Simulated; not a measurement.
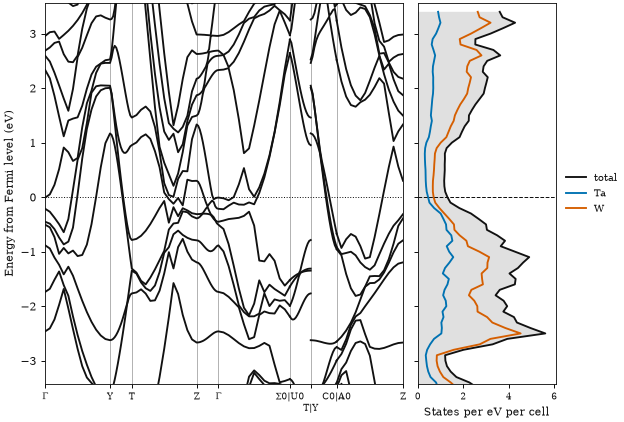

Band structure and density of states. Energies are counted from the Fermi level. The partial curves are projected on Löwdin-orthogonalised atomic shells.

System: TaW2, space group Fmmm, 3 atoms in the cell.

DFT PBE, scalar-relativistic, plane waves, PAW, no spin polarisation, 18×18×18 k mesh, 420 eV cutoff.

> Metal, semiconductor or insulator?

A metal: bands cross the Fermi level along this path.

> Which states dominate at the Fermi level?

By projected weight, the states within 0.3 eV of the Fermi level are W (60 %) and Ta (40 %).

> On which lines of the path do bands cross the Fermi level?

Bands cross the Fermi level on Γ–Y, Y–T, T–Z, Z–Γ, Γ–Σ0, Y–C0 and A0–Z, and not on U0–T.

> Which levels at Z lie nearest to the Fermi level?

At Z the nearest levels lie 0.31 eV below and 0.30 eV above the Fermi level.

The structure is an invented one, so it need not be a known or stable phase. Spin-orbit coupling is left out, which matters for W and Ta.

Time and hardware: the PBE single point behind this (3 atoms in its input) took 2.8 min on one thread of Arm Neoverse V2, with a peak memory of 1.5 GiB. The host was shared, so the time is rough. The program was a development build.
